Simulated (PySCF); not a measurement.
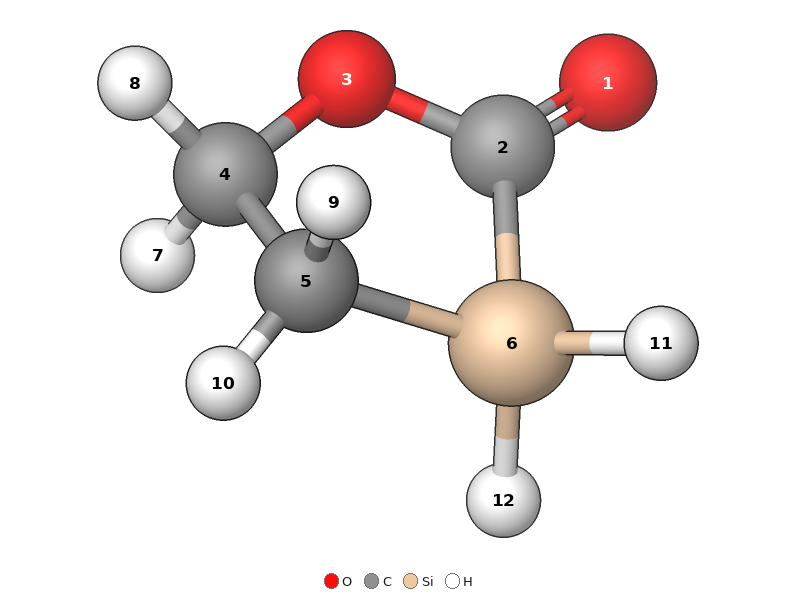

Atoms carry their numbers in the input. Computed geometry: PBE0-D3(BJ)/def2-SVP optimisation. No frequency run is at hand to confirm it as a minimum.

Which atoms are bonded, and how long are the bonds?

| bond | length (Å) | order |
| --- | --- | --- |
| O1–C2 | 1.196 | double |
| C2–O3 | 1.359 | single |
| C2–Si6 | 1.936 | single |
| O3–C4 | 1.426 | single |
| C4–C5 | 1.533 | single |
| C4–H7 | 1.104 | single |
| C4–H8 | 1.099 | single |
| C5–Si6 | 1.882 | single |
| C5–H9 | 1.103 | single |
| C5–H10 | 1.099 | single |
| Si6–H11 | 1.487 | single |
| Si6–H12 | 1.492 | single |

Run time: the PBE0-D3(BJ)/def2-SVP geometry optimisation behind this (12 atoms in its input) took 68 s (wall time) on one thread of Arm Neoverse V1, with a peak memory of 0.52 GiB. The host was shared with other jobs, which can slow a run.
